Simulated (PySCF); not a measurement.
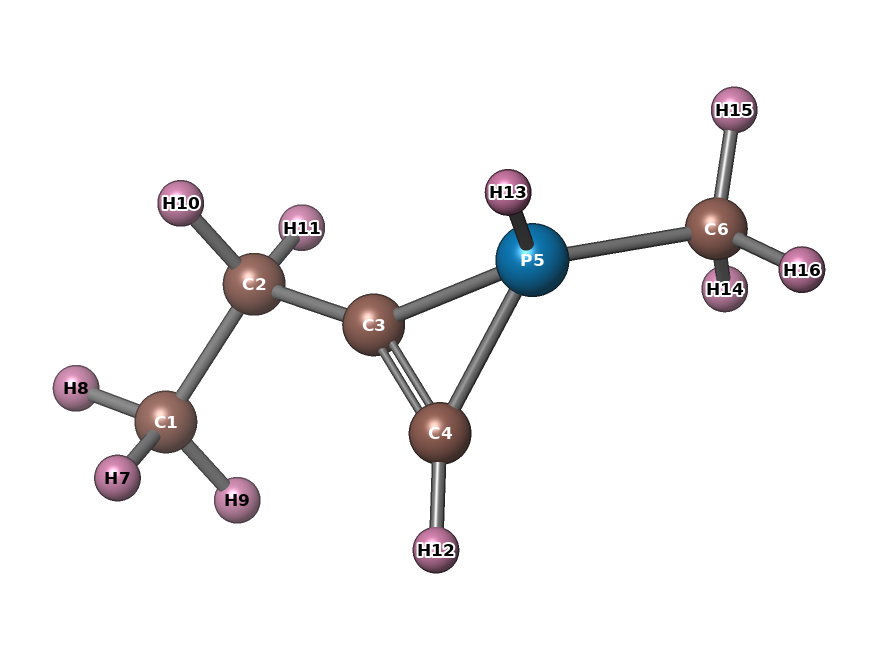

Charge +1, singlet. The computed structure is the end point of a GFN2-xTB optimisation. No frequency run is at hand to confirm it as a minimum. Properties computed with B3LYP/pcJ-1 indirect spin-spin coupling, non-relativistic, gas phase (PySCF 2.14.0). Isotopes: 13C, 1H, 31P.

Give the spin–spin coupling constants of these pairs, with the number of bonds between them: C3/P5, P5/H13, P5/C6, P5/H16, P5/H14, P5/H12, P5/H15, C1/P5, P5/H10, P5/H11.

```csv
pair,bonds apart,J (Hz)
"C3, P5",1,−16.9
"P5, H13",1,643.5
"P5, C6",1,42.2
"P5, H16",2,−10.8
"P5, H14",2,−14.2
"P5, H12",2,20.2
"P5, H15",2,−1.4
"C1, P5",3,19.0
"P5, H10",3,3.3
"P5, H11",3,8.3
```

The geometry is semi-empirical. Around P such bond lengths and angles can be off by a tenth of an ångström or more and by several degrees, and values that hang on the shape move with them.

Timing: the B3LYP/pcJ-1 indirect spin-spin coupling run behind this (16 atoms in its input) needed 73 s (wall time) on one thread (processor not recorded).
